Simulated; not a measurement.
# C3O2 (carbon suboxide): CCSD(T)/6-311+G(d,p)

What is the electronic atomisation energy of C3O2 (carbon suboxide) at CCSD(T)/6-311+G**? 

The results are computed with an electronic-structure code.

39 further runs of the same task are left out: 5 that didn't finish, 34 set aside as unsound or not needed.

**1. The system as given**

C3O2 has 5 atoms, charge 0, and is taken as a singlet. SMILES: `O=C=C=C=O`. Geometry: relaxed at PBE0-D4/def2-TZVP.

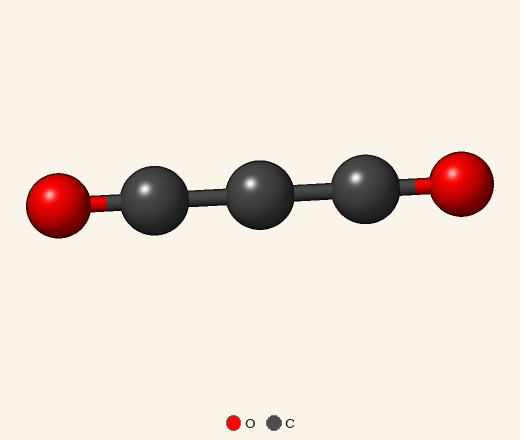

The structure, seen from a chosen angle (oxygen red, carbon dark grey).

**2. A single-point energy at CCSD(T)/6-311+G(d,p)**

Input file input.yaml:

```yaml
crystal:
  periodic: [false, false, false]
  atoms:
    - {symbol: O, position_ang: [0.309400, -2.066800, 1.252900]}
    - {symbol: C, position_ang: [0.166300, -1.090000, 0.652600]}
    - {symbol: C, position_ang: [0.008600, -0.014800, -0.008100]}
    - {symbol: C, position_ang: [-0.146600, 1.060500, -0.669200]}
    - {symbol: O, position_ang: [-0.287900, 2.037500, -1.269700]}
basis:
  gaussian:
    orbitals: 6-311+G_st__st_.json
correlation:
  method: ccsd_t
  frozen_orbitals: {C: 1, O: 1}
scf:
  omitted_lower_state_checks: [cluster_reference, increment]
accuracy: high
```

The basis set 6-311+G** is read from a file made from the Basis Set Exchange's data (not shown).

Command:

```bash
$ dft run input.yaml --threads 1 --pin off --max-ram 3480MiB --events-out events.jsonl --progress --plain --runs-dir runs
```

Log:

```text
Warning: RAYON_NUM_THREADS=1 ignored (pool sized by the plan → 1); use --threads N
Functional definition: HF
  name "HF"
  exchange = exact_x
  correlation = 0
these checks for a lower state are left out or cut short: cluster_reference, increment
1715 factors; integrals over basis functions are off by at most 2.2e-8 eV
mean field evaluation 1: about -7163.1439 eV, gradient 3.8e1 eV
mean field evaluation 2: about -7163.2932 eV, gradient 3.8e1 eV
mean field evaluation 4: about -7166.0530 eV, gradient 5.3e0 eV
mean field evaluation 8: about -7166.1242 eV, gradient 2.2e-1 eV
mean field -7166.12444434 eV, -263.3502159560 hartree, gradient 2.6e-8 eV, S^2 0.000000; 0 other end points of the search recorded, 0 dependent functions left out
5 core orbitals not correlated: weight in the atoms' cores, before any rotation towards them, 1.000 or more for the frozen orbitals, at most 0.000 for the correlated occupied ones
reference -7166.12444434 eV, -263.3502159560 hartree; 12, 12 occupied and 93, 93 virtual orbitals, 1715 factors
second order -21.24828701 eV of doubles, -0.00000000 eV of singles
cycle   1  -19.83927542 eV  change     1.4e0 eV  update   1.7e-1
cycle   2  -20.68893753 eV  change   -8.5e-1 eV  update   6.9e-2
cycle   3  -20.86632516 eV  change   -1.8e-1 eV  update   2.6e-2
cycle   4  -20.86179231 eV  change    4.5e-3 eV  update   8.1e-3
cycle   5  -20.85322148 eV  change    8.6e-3 eV  update   2.8e-3
cycle   6  -20.85532625 eV  change   -2.1e-3 eV  update   9.4e-4
cycle   7  -20.85501548 eV  change    3.1e-4 eV  update   3.0e-4
cycle   8  -20.85474534 eV  change    2.7e-4 eV  update   9.5e-5
cycle   9  -20.85478010 eV  change   -3.5e-5 eV  update   2.3e-5
cycle  10  -20.85477336 eV  change    6.7e-6 eV  update   6.1e-6
cycle  11  -20.85476423 eV  change    9.1e-6 eV  update   2.4e-6
cycle  12  -20.85476586 eV  change   -1.6e-6 eV  update   9.1e-7
cycle  13  -20.85476576 eV  change    9.5e-8 eV  update   3.6e-7
cycle  14  -20.85476610 eV  change   -3.3e-7 eV  update   1.2e-7
cycle  15  -20.85476623 eV  change   -1.3e-7 eV  update   4.8e-8
cycle  16  -20.85476661 eV  change   -3.8e-7 eV  update   1.8e-7
cycle  17  -20.85476658 eV  change    3.1e-8 eV  update   5.0e-8
cycle  18  -20.85476659 eV  change   -6.0e-9 eV  update   2.0e-8
cycle  19  -20.85476659 eV  change   -6.4e-9 eV  update   8.8e-9
cycle  20  -20.85476659 eV  change    1.4e-9 eV  update   3.0e-9
perturbative correction -1.16427475 eV, -0.0427863077 hartree
Total energy: -7188.14348568 eV, -264.1594008002 hartree
Checks for a lower state left out: cluster_reference, increment
```

Run time: 36 s. Hardware: 1 thread of Arm Neoverse V2, shared host; peak memory 0.86 GiB.

**3. The C atom**

Input file input.yaml:

```yaml
crystal:
  periodic: [false, false, false]
  atoms:
    - symbol: C
      position_ang: [0.000000, 0.000000, 0.000000]
basis:
  gaussian:
    orbitals: 6-311+G_st__st_.json
magnetization:
  spin_polarized: true
  initial_magnetization: 2
correlation:
  method: ccsd_t
  frozen_orbitals: {C: 1}
accuracy: high
scf:
  omitted_lower_state_checks: [cluster_reference, increment]
```

The basis set 6-311+G** is read from a file made from the Basis Set Exchange's data (not shown).

Run the same way, it converges to -37.76764 Eh (log not shown).

**4. The O atom at the same level**

Input file input.yaml:

```yaml
basis:
  gaussian: {orbitals: 6-311+G_st__st_.json}
crystal:
  periodic: [false, false, false]
  atoms:
    - {symbol: O, position_ang: [0.000000, 0.000000, 0.000000]}
magnetization: {spin_polarized: true, initial_magnetization: 2}
correlation: {method: ccsd_t, frozen_orbitals: {O: 1}}
accuracy: high
scf: {omitted_lower_state_checks: [cluster_reference, increment]}
```

The basis set 6-311+G** is read from a file made from the Basis Set Exchange's data (not shown).

Run the same way, it converges to -74.93815 Eh (log not shown).

**5. Results**

At CCSD(T)/6-311+G**, 5 core orbitals frozen:

| quantity | value |
| --- | --- |
| molecule: total energy | -264.15940 Eh |
| molecule: correlation energy (5 core orbitals frozen) | -809.2 mEh |
| molecule: (T) correction | -42.79 mEh |
| molecule: T1 diagnostic | 0.021 |
| C atom: total energy | -37.76764 Eh |
| C atom: correlation energy (1 core orbital frozen) | -78.1 mEh |
| C atom: (T) correction | -1.14 mEh |
| C atom: ⟨S²⟩ of the reference determinant | 2.008 |
| C atom: T1 diagnostic | 0.008 |
| O atom: total energy | -74.93815 Eh |
| O atom: correlation energy (1 core orbital frozen) | -130.8 mEh |
| O atom: (T) correction | -1.51 mEh |
| O atom: ⟨S²⟩ of the reference determinant | 2.008 |
| O atom: T1 diagnostic | 0.008 |
| electronic atomisation energy | 26.672 eV |

In words: Taking the molecule apart into free atoms costs 26.67 eV (615 kcal/mol), before zero-point energy and without spin-orbit coupling. The T1 diagnostic (molecule) of 0.021 is above the customary mark for such species, so a single reference may not serve. The triples (molecule) make up 5.3 % of the correlation energy. The triples (C atom) make up 1.5 % of the correlation energy. The triples (O atom) make up 1.2 % of the correlation energy.
